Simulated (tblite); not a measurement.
# Run report: C4H9Ga, geometry relaxation

The run: geometry relaxation of C4H9Ga, SMILES C=[C]([GaH2])CC. Method and program: GFN2-xTB geometry optimisation, gas phase (tblite 0.8.0).

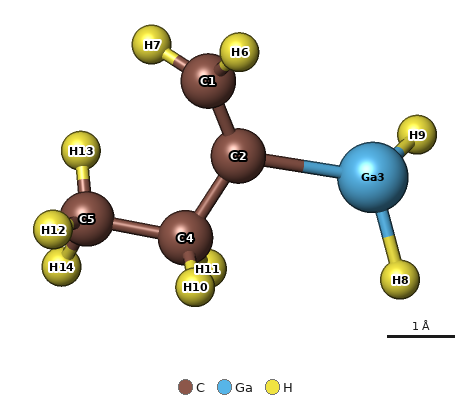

Fig. 1: The structure as given in the input (ball-and-stick view, seen at a tilt; atoms are numbered from 1 in the order of the input). Sticks mark near contacts. Bond lengths as drawn: C–C 1.31 to 1.51 Å, C–Ga 2.16 Å, C–H 1.10 to 1.13 Å and Ga–H 1.55 to 1.59 Å.

Input file
```
{"job": {"xc": "GFN2-xTB", "basis": "xTB", "kind": "relax"}, "charge": 0, "multiplicity": 1}
C     -0.280700     1.683800    -0.293400
C      0.361400     0.576100     0.002300
Ga     2.506200     0.361500     0.022500
C     -0.280900    -0.692300     0.384900
C     -1.692000    -0.803600    -0.143700
H     -0.108700     2.601000     0.294300
H     -1.013900     1.748400    -1.113700
H      3.029500    -0.906300     0.833800
H      3.446600     0.394300    -1.205600
H     -0.322000    -0.861200     1.487100
H      0.326000    -1.515100    -0.091600
H     -2.438300    -0.542900     0.628800
H     -1.736900    -0.162000    -1.032200
H     -1.797000    -1.882100    -0.464500
```

The first line tells a small driver script what to run in tblite; the rest is the geometry in Å.

Command:
```bash
OMP_NUM_THREADS=1 python <driver script> task.json out
```

Output
```
step      E/eV     max force
  0    -386.43342    2.809
  1    -386.71588    1.940
  2    -386.95975    1.340
  3    -387.22314    1.277
  4    -387.42905    1.261
  5    -387.55850    1.064
  6    -387.69988    1.113
  7    -387.84418    1.370
  8    -387.97744    1.133
  9    -388.05507    0.625
 10    -388.10815    0.518
 11    -388.14817    0.648
 12    -388.18533    0.683
 13    -388.21035    0.381
 14    -388.22496    0.404
 15    -388.23672    0.421
 16    -388.24555    0.228
 17    -388.25323    0.232
 18    -388.26123    0.246
 19    -388.27026    0.307
 20    -388.27950    0.252
 21    -388.28749    0.196
 22    -388.29456    0.171
 23    -388.30143    0.245
 24    -388.30837    0.214
 25    -388.31503    0.211
 26    -388.32160    0.222
 27    -388.32844    0.257
 28    -388.33525    0.233
 29    -388.34147    0.213
 30    -388.34747    0.208
 31    -388.35398    0.274
 32    -388.36062    0.264
 33    -388.36617    0.168
 34    -388.37061    0.154
 35    -388.37463    0.176
 36    -388.37837    0.195
 37    -388.38151    0.138
 38    -388.38421    0.141
 39    -388.38728    0.180
 40    -388.39173    0.266
 41    -388.39947    0.284
 42    -388.40525    0.191
 43    -388.40997    0.188
 44    -388.41500    0.238
 45    -388.42080    0.279
 46    -388.42559    0.247
 47    -388.43046    0.189
 48    -388.43481    0.177
 49    -388.44315    0.296
 50    -388.44951    0.299
 51    -388.45534    0.200
 52    -388.45809    0.153
 53    -388.46038    0.121
 54    -388.46216    0.150
 55    -388.46357    0.094
 56    -388.46460    0.074
 57    -388.46561    0.084
 58    -388.46647    0.115
 59    -388.46743    0.098
 60    -388.46816    0.076
 61    -388.46880    0.062
 62    -388.46936    0.061
 63    -388.46990    0.069
 64    -388.47052    0.062
 65    -388.47134    0.088
 66    -388.47228    0.097
 67    -388.47310    0.061
 68    -388.47369    0.066
 69    -388.47420    0.067
 70    -388.47476    0.090
 71    -388.47528    0.074
 72    -388.47562    0.048
 73    -388.47583    0.047
 74    -388.47603    0.041
 75    -388.47626    0.047
 76    -388.47645    0.027
 77    -388.47645    0.027
 78    -388.47650    0.021
 79    -388.47657    0.026
 80    -388.47662    0.029
 81    -388.47670    0.031
 82    -388.47678    0.027
 83    -388.47686    0.031
 84    -388.47695    0.036
 85    -388.47705    0.034
 86    -388.47712    0.020
 87    -388.47719    0.021
 88    -388.47724    0.020
 89    -388.47727    0.019
 90    -388.47730    0.015
 91    -388.47733    0.017
 92    -388.47736    0.014
 93    -388.47738    0.014
 94    -388.47740    0.012
 95    -388.47741    0.013
 96    -388.47743    0.014
 97    -388.47746    0.018
 98    -388.47747    0.013
 99    -388.47749    0.009
100    -388.47750    0.009
101    -388.47751    0.013
102    -388.47752    0.013
103    -388.47753    0.008
104    -388.47754    0.008
105    -388.47755    0.012
106    -388.47756    0.012
107    -388.47757    0.009
108    -388.47757    0.006
109    -388.47758    0.009
110    -388.47759    0.012
111    -388.47760    0.012
112    -388.47761    0.008
113    -388.47762    0.006
114    -388.47762    0.006
115    -388.47763    0.006
116    -388.47763    0.006
117    -388.47764    0.005
118    -388.47764    0.005
119    -388.47764    0.005
120    -388.47765    0.005
121    -388.47765    0.006
122    -388.47765    0.006
123    -388.47766    0.004
124    -388.47766    0.005
125    -388.47766    0.007
126    -388.47767    0.007
127    -388.47767    0.004
128    -388.47767    0.004
```

Trajectory as extended XYZ (Å, eV, eV/Å), 12 frames, from step=0 to step=128
```
14
Properties=species:S:1:pos:R:3:forces:R:3 step=0 energy=-386.43342
C    -0.2807    1.6838   -0.2934   -0.9280   2.0310  -0.7530
C     0.3614    0.5761    0.0023    1.8240  -0.3300   2.1110
Ga    2.5062    0.3615    0.0225   -1.1380  -0.3230   0.7610
C    -0.2809   -0.6923    0.3849    0.5990  -1.6760  -1.1320
C    -1.6920   -0.8036   -0.1437   -0.4420  -1.1760  -0.5680
H    -0.1087    2.6010    0.2943    0.8060   0.0590  -1.3610
H    -1.0139    1.7484   -1.1137   -0.5980  -0.0950   1.1880
H     3.0295   -0.9063    0.8338    0.0800  -0.1690   0.3250
H     3.4466    0.3943   -1.2056    0.1810   0.4170  -0.5120
H    -0.3220   -0.8612    1.4871    0.6290   0.3780  -0.6550
H     0.3260   -1.5151   -0.0916   -0.1720   0.2040   0.6480
H    -2.4383   -0.5429    0.6288    0.3140  -0.0790  -0.7390
H    -1.7369   -0.1620   -1.0322   -0.6190  -0.4370   0.3440
H    -1.7970   -1.8821   -0.4645   -0.5360   1.1970   0.3430
14
Properties=species:S:1:pos:R:3:forces:R:3 step=11 energy=-388.14817
C    -0.2012    1.7426   -0.2435   -0.0220  -0.2800  -0.2350
C     0.4445    0.6303    0.1028   -0.5760  -0.2180   0.2000
Ga    2.3931    0.2131    0.1060    0.1050  -0.0410   0.0650
C    -0.2599   -0.7276    0.2994    0.2730   0.4810   0.0100
C    -1.6963   -0.8638   -0.2170    0.3190   0.1870   0.1820
H     0.2692    2.7204   -0.2993    0.0330  -0.2730  -0.0800
H    -1.2430    1.6920   -0.5416   -0.0090   0.2940   0.2910
H     3.0003   -0.9449    1.0114   -0.0370   0.0670  -0.0050
H     3.2615    0.6294   -1.1293    0.2030   0.1110  -0.0300
H    -0.2119   -0.9361    1.3840   -0.1380   0.0540  -0.2190
H     0.4169   -1.4671   -0.1447   -0.0610  -0.2680  -0.2910
H    -2.3646   -0.5213    0.5613   -0.2780   0.0870   0.0030
H    -1.8692   -0.2804   -1.1165    0.1310   0.0690  -0.0190
H    -1.9402   -1.8871   -0.4642    0.0560  -0.2710   0.1280
14
Properties=species:S:1:pos:R:3:forces:R:3 step=23 energy=-388.30143
C    -0.2120    1.7144   -0.2451    0.0390  -0.0120  -0.1310
C     0.3984    0.5717    0.0517    0.1930   0.0900   0.0240
Ga    2.3918    0.2456    0.0550    0.0230   0.0480  -0.1190
C    -0.2732   -0.7543    0.3029   -0.0980  -0.1950  -0.1120
C    -1.7085   -0.8665   -0.1906   -0.1880  -0.0470  -0.0580
H     0.3672    2.6088   -0.4528   -0.0300  -0.0570   0.0820
H    -1.2849    1.8329   -0.3327    0.0260  -0.0630   0.0550
H     2.9617   -0.8826    1.0117    0.0150  -0.0350   0.0050
H     3.4226    0.7711   -1.0396   -0.0040   0.0770   0.1200
H    -0.1865   -1.0218    1.3631   -0.0890   0.1380   0.0430
H     0.3181   -1.5192   -0.2269    0.1310   0.0070  -0.0530
H    -2.4263   -0.4428    0.5067    0.0530   0.0330   0.0570
H    -1.8091   -0.3426   -1.1405   -0.0080  -0.0820   0.0040
H    -1.9601   -1.9152   -0.3535   -0.0590   0.1000   0.0820
14
Properties=species:S:1:pos:R:3:forces:R:3 step=34 energy=-388.37061
C    -0.1821    1.6709   -0.2526    0.0530  -0.1280  -0.0570
C     0.4220    0.5019   -0.0705    0.0510  -0.0860   0.0650
Ga    2.4316    0.2530   -0.0249   -0.0180   0.1040  -0.0400
C    -0.2896   -0.7987    0.2367   -0.0160   0.0110   0.0090
C    -1.7511   -0.8739   -0.1955   -0.0190   0.0790   0.0640
H     0.4065    2.5541   -0.4597   -0.0420   0.0960  -0.0070
H    -1.2551    1.7932   -0.2220   -0.0190   0.0650  -0.0390
H     2.9574   -0.8750    0.9540    0.0580  -0.1010  -0.0250
H     3.5639    1.0253   -0.8485   -0.1190  -0.0010   0.0980
H    -0.2352   -0.9716    1.3200    0.0960  -0.0130  -0.0390
H     0.2864   -1.6066   -0.2415   -0.0310  -0.0220   0.0000
H    -2.3724   -0.3039    0.4881   -0.0720   0.0700   0.0280
H    -1.8837   -0.4641   -1.1949    0.0440  -0.1050  -0.0180
H    -2.0993   -1.9050   -0.1796    0.0340   0.0310  -0.0380
14
Properties=species:S:1:pos:R:3:forces:R:3 step=46 energy=-388.42559
C    -0.1403    1.6182   -0.3108    0.0570  -0.0500   0.0020
C     0.4476    0.4432   -0.1198   -0.2100  -0.1220   0.0470
Ga    2.4471    0.2606    0.0078    0.0620  -0.0790   0.0380
C    -0.3020   -0.8295    0.2091    0.0140  -0.0020   0.0750
C    -1.7870   -0.8518   -0.1496    0.0800   0.0880   0.0240
H     0.4400    2.5070   -0.5147    0.1030   0.0640  -0.0170
H    -1.2087    1.7512   -0.2705   -0.1180   0.0730  -0.0950
H     3.0624   -1.0359    0.7326   -0.0450   0.1090  -0.1220
H     3.4620    1.3648   -0.5066    0.0100  -0.0010   0.0400
H    -0.1542   -0.9931    1.2851   -0.0910  -0.1070   0.0130
H     0.1891   -1.6671   -0.3082    0.0790   0.0290   0.0320
H    -2.3505   -0.0991    0.4004    0.0820  -0.0730   0.0330
H    -1.8834   -0.6395   -1.2121   -0.1300  -0.0670  -0.0190
H    -2.2229   -1.8295    0.0664    0.1070   0.1380  -0.0510
14
Properties=species:S:1:pos:R:3:forces:R:3 step=58 energy=-388.46647
C    -0.1239    1.6014   -0.3609   -0.0190  -0.0010   0.0060
C     0.4208    0.4337   -0.0401    0.1050   0.0410  -0.0210
Ga    2.4309    0.2822    0.0581   -0.0020   0.0270   0.0020
C    -0.3119   -0.8502    0.2356    0.0190  -0.0140  -0.0160
C    -1.7896   -0.8444   -0.1230   -0.0580  -0.0070  -0.0110
H     0.5103    2.4669   -0.5312    0.0100  -0.0270  -0.0090
H    -1.1872    1.7730   -0.4597    0.0190   0.0080  -0.0140
H     3.1100   -1.0918    0.4901    0.0040   0.0070  -0.0210
H     3.3896    1.4950   -0.3068   -0.0120  -0.0120   0.0290
H    -0.1852   -1.0894    1.2990   -0.0090   0.0350   0.0460
H     0.2044   -1.6492   -0.3162    0.0060  -0.0430  -0.0230
H    -2.2959   -0.0327    0.3936   -0.0560  -0.0510   0.0180
H    -1.9182   -0.7103   -1.1952   -0.0110   0.0240   0.0200
H    -2.2549   -1.7846    0.1660    0.0050   0.0120  -0.0060
14
Properties=species:S:1:pos:R:3:forces:R:3 step=69 energy=-388.47420
C    -0.0971    1.5907   -0.3960    0.0040   0.0060   0.0180
C     0.4288    0.4218   -0.0518    0.0090  -0.0280  -0.0030
Ga    2.4366    0.2929    0.0668   -0.0090  -0.0180   0.0010
C    -0.3258   -0.8472    0.2380    0.0520   0.0050   0.0170
C    -1.8098   -0.8457   -0.1077    0.0590  -0.0020   0.0200
H     0.5601    2.4400   -0.5617   -0.0320   0.0200  -0.0360
H    -1.1556    1.7711   -0.5127   -0.0150   0.0420  -0.0120
H     3.1439   -1.0952    0.3834    0.0170  -0.0090   0.0040
H     3.3659    1.5517   -0.1808   -0.0030   0.0100   0.0060
H    -0.1929   -1.0668    1.3060   -0.0280   0.0040   0.0220
H     0.1810   -1.6606   -0.3019   -0.0110  -0.0270  -0.0200
H    -2.3335   -0.0616    0.4319    0.0050   0.0270   0.0260
H    -1.9525   -0.6922   -1.1740   -0.0070   0.0190  -0.0200
H    -2.2497   -1.7995    0.1696   -0.0410  -0.0480  -0.0220
14
Properties=species:S:1:pos:R:3:forces:R:3 step=81 energy=-388.47670
C    -0.0958    1.5904   -0.4042    0.0020  -0.0120   0.0020
C     0.4281    0.4195   -0.0598   -0.0190   0.0010   0.0000
Ga    2.4361    0.2866    0.0639    0.0050  -0.0130   0.0030
C    -0.3259   -0.8478    0.2431    0.0130   0.0030   0.0060
C    -1.8102   -0.8475   -0.1037    0.0300   0.0060  -0.0010
H     0.5615    2.4362   -0.5896   -0.0090  -0.0070  -0.0040
H    -1.1540    1.7831   -0.5134    0.0020  -0.0100  -0.0010
H     3.1583   -1.0975    0.3784   -0.0090   0.0100  -0.0030
H     3.3575    1.5561   -0.1609    0.0030   0.0090  -0.0010
H    -0.1988   -1.0575    1.3143   -0.0010  -0.0010  -0.0060
H     0.1795   -1.6665   -0.2920   -0.0130   0.0000   0.0080
H    -2.3379   -0.0827    0.4615    0.0080  -0.0120   0.0040
H    -1.9530   -0.6578   -1.1650   -0.0010   0.0120  -0.0030
H    -2.2461   -1.8150    0.1365   -0.0110   0.0140  -0.0060
14
Properties=species:S:1:pos:R:3:forces:R:3 step=93 energy=-388.47738
C    -0.0998    1.5812   -0.4063   -0.0040   0.0010  -0.0050
C     0.4299    0.4144   -0.0577    0.0140   0.0010  -0.0010
Ga    2.4381    0.2896    0.0638   -0.0050  -0.0030   0.0030
C    -0.3231   -0.8525    0.2469    0.0000   0.0030   0.0020
C    -1.8055   -0.8403   -0.1036   -0.0050   0.0000  -0.0030
H     0.5509    2.4306   -0.5966    0.0030  -0.0050   0.0010
H    -1.1590    1.7663   -0.5158   -0.0060   0.0010  -0.0020
H     3.1550   -1.0955    0.3774    0.0090   0.0010   0.0000
H     3.3569    1.5619   -0.1607    0.0000  -0.0020   0.0000
H    -0.1991   -1.0618    1.3180    0.0010  -0.0030   0.0080
H     0.1781   -1.6743   -0.2865    0.0020   0.0040  -0.0030
H    -2.3277   -0.0792    0.4714   -0.0060  -0.0090  -0.0010
H    -1.9434   -0.6344   -1.1626   -0.0040   0.0070   0.0010
H    -2.2520   -1.8065    0.1214    0.0010   0.0040   0.0010
14
Properties=species:S:1:pos:R:3:forces:R:3 step=104 energy=-388.47754
C    -0.1003    1.5786   -0.4088    0.0020   0.0010  -0.0030
C     0.4307    0.4139   -0.0550   -0.0030   0.0000  -0.0070
Ga    2.4389    0.2878    0.0663    0.0060   0.0050   0.0000
C    -0.3242   -0.8520    0.2487    0.0040  -0.0010   0.0040
C    -1.8067   -0.8377   -0.1027    0.0030  -0.0020   0.0010
H     0.5493    2.4280   -0.6016    0.0040   0.0020   0.0020
H    -1.1599    1.7609   -0.5199    0.0020   0.0020  -0.0020
H     3.1655   -1.0930    0.3776   -0.0020   0.0000   0.0010
H     3.3561    1.5610   -0.1603   -0.0020   0.0010   0.0000
H    -0.1996   -1.0635    1.3193   -0.0040  -0.0040   0.0050
H     0.1767   -1.6728   -0.2865   -0.0040  -0.0010  -0.0020
H    -2.3313   -0.0834    0.4787    0.0000  -0.0010   0.0020
H    -1.9439   -0.6222   -1.1598   -0.0040   0.0030   0.0000
H    -2.2520   -1.8063    0.1134   -0.0020  -0.0050   0.0000
14
Properties=species:S:1:pos:R:3:forces:R:3 step=116 energy=-388.47763
C    -0.0971    1.5770   -0.4121    0.0010   0.0000  -0.0010
C     0.4311    0.4119   -0.0553   -0.0040  -0.0020   0.0000
Ga    2.4398    0.2900    0.0679    0.0030   0.0010   0.0000
C    -0.3255   -0.8531    0.2488   -0.0050  -0.0030   0.0000
C    -1.8087   -0.8376   -0.1008    0.0000  -0.0010   0.0000
H     0.5552    2.4250   -0.6030    0.0020   0.0020  -0.0010
H    -1.1559    1.7618   -0.5270    0.0000   0.0000   0.0010
H     3.1694   -1.0892    0.3796    0.0000   0.0010   0.0010
H     3.3538    1.5656   -0.1607   -0.0050  -0.0020   0.0000
H    -0.2017   -1.0658    1.3194    0.0040   0.0000  -0.0010
H     0.1734   -1.6747   -0.2872   -0.0010   0.0030  -0.0020
H    -2.3341   -0.0899    0.4888    0.0040  -0.0020  -0.0030
H    -1.9485   -0.6120   -1.1557    0.0000  -0.0010   0.0040
H    -2.2518   -1.8094    0.1065    0.0010   0.0050  -0.0010
14
Properties=species:S:1:pos:R:3:forces:R:3 step=128 energy=-388.47767
C    -0.0951    1.5759   -0.4140    0.0000  -0.0020   0.0000
C     0.4309    0.4100   -0.0564    0.0020  -0.0010   0.0010
Ga    2.4392    0.2896    0.0698   -0.0010   0.0030  -0.0020
C    -0.3259   -0.8547    0.2476   -0.0010   0.0000   0.0000
C    -1.8095   -0.8370   -0.0991   -0.0010   0.0000  -0.0010
H     0.5594    2.4224   -0.6051   -0.0010  -0.0010   0.0010
H    -1.1535    1.7630   -0.5295    0.0010  -0.0010   0.0000
H     3.1723   -1.0868    0.3843    0.0020   0.0000   0.0020
H     3.3458    1.5692   -0.1608    0.0030   0.0000   0.0000
H    -0.1992   -1.0693    1.3175    0.0000   0.0000   0.0000
H     0.1714   -1.6755   -0.2910   -0.0020   0.0010  -0.0010
H    -2.3331   -0.0909    0.4940    0.0020   0.0010  -0.0020
H    -1.9501   -0.6072   -1.1529   -0.0030   0.0000   0.0000
H    -2.2534   -1.8089    0.1048    0.0000   0.0000   0.0010
```

Key numbers

| quantity | value |
| --- | --- |
| outcome | converged |
| total energy | −388.4777 eV |
| hardware | 1 CPU thread, shared host |
| wall time | 0.6 s |
| peak memory | 0.89 GiB |

Hardware: one thread of Arm Neoverse V1. The machine was shared with other jobs.
